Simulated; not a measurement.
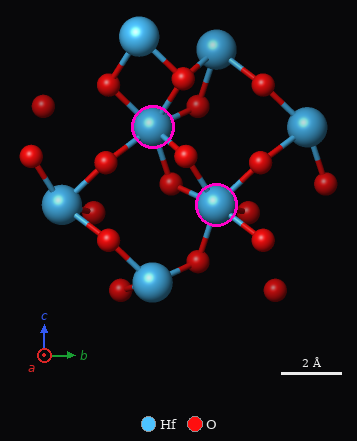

Perfect HfO2. A ball-and-stick model of the atoms within 5.4 Å of one point, in a slice 3.4 Å thick across the line of sight, seen along the a axis.

Theory: DFT, PBEsol, PAW, plane waves. (plane-wave cutoff 420 eV; k-point mesh 1 × 1 × 1; mesh shifted by (0.25, 0.25, 0.25); collinear spin) Fermi-Dirac smearing of 0.01 eV. The axes drawn are those of the host's conventional cell.

Two hafnium atoms are replaced by magnesium, the two sites 3.4 Å apart at the ringed places, in charge state 0. The supercell has 96 sites, and the atoms are relaxed at the host's cell.

How do the neighbours respond?

Answer. One site: in the host the Hf atom has 7 O at 2.04 to 2.23 Å; the Mg atom ends with 6 O at 2.02 to 2.37 Å. The other site: in the host the Hf atom has 7 O at 2.04 to 2.23 Å; the Mg atom ends with 6 O at 2.02 to 2.21 Å. Of the host's atoms, an oxygen atom moves furthest from its site, by 0.35 Å. The Mg atom itself moves 0.09 Å from where it was put. The Mg atom itself moves 0.19 Å from where it was put. The cell's net moment is 3.99 μB.

The relaxed defect, seen from the same direction:

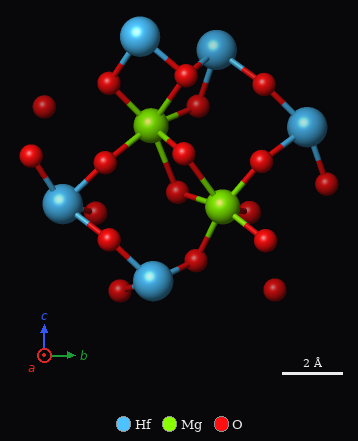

Run time: the PBEsol relaxation behind this (96 atoms in its input) took 34 s on one NVIDIA GB300 GPU, with 8 threads of Arm Neoverse V2. Launch command: `dft run in.yaml --threads 8 --pin off --max-ram 118750MiB --runs-dir r --events-out ev --progress --plain --backend cuda --devices 0,`. The machine was shared, so the time is rough. The program was a development build.
